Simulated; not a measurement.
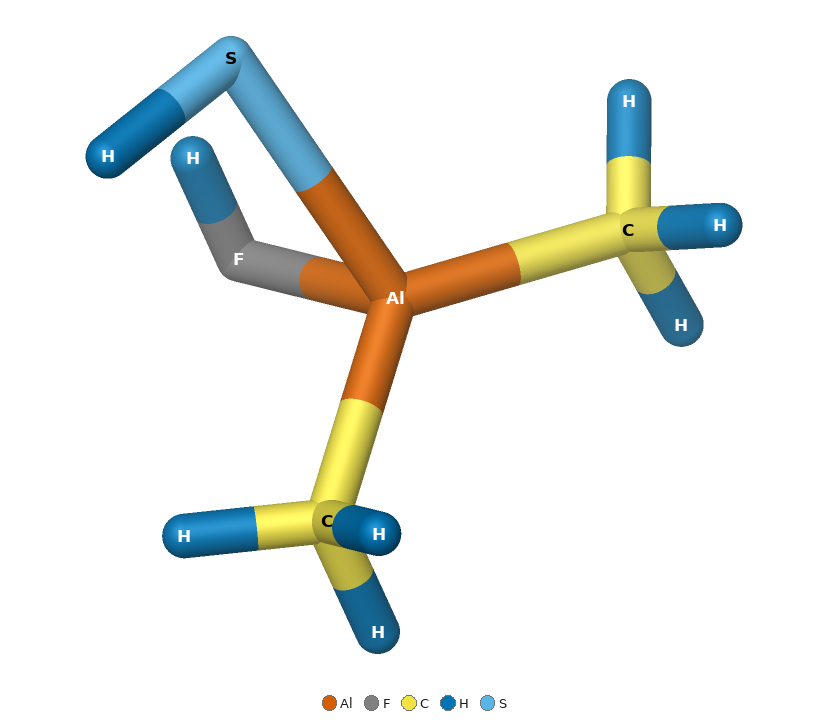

Stick drawing of a structure. Every bond is drawn as one stick, whatever its order.

The computed structure is the end point of a PBE0-D4/def2-TZVP optimisation.

Identify the structure.

The molecule is C2H8AlFS. The point group is C1. Coordination, clear cases only: 1 F bent; 2 C tetrahedral; 1 S bent.

The PBE0-D4/def2-TZVP run behind this (13 atoms in its input) needed 38 s of wall time on 8 threads of Arm Neoverse V1. The host was shared, and the program was a development build.
